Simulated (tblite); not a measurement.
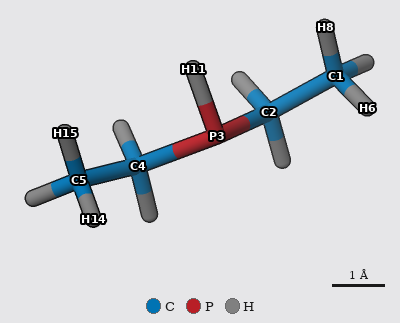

This is the input geometry for a relaxation of C4H11P. The picture is a stick view, seen from a free direction.

All numbers below come from GFN2-xTB geometry optimisation, gas phase in tblite 0.8.0.

```xyz
16

C     2.7207    0.2212   -0.3769
C     1.3478   -0.4489   -0.3720
P     0.1386    0.4894    0.6507
C    -1.4030   -0.4422    0.2185
C    -2.6477    0.2296    0.7776
H     3.1221    0.3121    0.6315
H     3.4176   -0.3563   -0.9811
H     2.6615    1.2341   -0.8034
H     0.9911   -0.5544   -1.3883
H     1.4486   -1.4638    0.0554
H    -0.0611    1.5803   -0.2382
H    -1.3309   -1.4620    0.6473
H    -1.4933   -0.5465   -0.8502
H    -2.6077    0.3198    1.8590
H    -2.7720    1.2454    0.3545
H    -3.5400   -0.3489    0.5223
```

**What does the optimiser find from here?**

The largest move after the best rigid fit is that of H11, 0.099 Å. Largest moves by element: H 0.099 Å, P 0.089 Å, C 0.032 Å. Near-neighbour distances that change, for instance: C2–P3 1.841 → 1.865 Å, P3–H11 1.421 → 1.404 Å, P3–C4 1.852 → 1.865 Å, C1–H8 1.101 → 1.089 Å. Bond angles that change, for instance: C2–P3–H11 97.8° → 95.2°. After 45 geometry steps the energy has fallen by 1.05 kcal/mol.

Final geometry:

```xyz
16

C     2.7051    0.2344   -0.4016
C     1.3495   -0.4581   -0.3565
P     0.1488    0.4609    0.7349
C    -1.3972   -0.4542    0.2347
C    -2.6497    0.2430    0.7485
H     3.1180    0.3291    0.6004
H     3.4040   -0.3356   -1.0113
H     2.6120    1.2324   -0.8261
H     0.9352   -0.5546   -1.3640
H     1.4598   -1.4640    0.0609
H    -0.0413    1.5298   -0.1557
H    -1.3299   -1.4592    0.6630
H    -1.4332   -0.5526   -0.8540
H    -2.6158    0.3383    1.8317
H    -2.7334    1.2419    0.3245
H    -3.5395   -0.3227    0.4775
```

After the run, drawn alike:

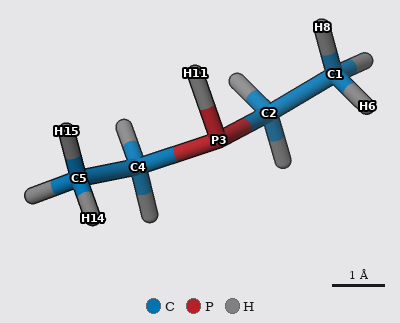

Timing: the GFN2-xTB geometry optimisation behind this (16 atoms in its input) needed 0.21 s on one thread of Arm Neoverse V1, with a peak memory of 0.18 GiB. The host was shared, so the time is rough.
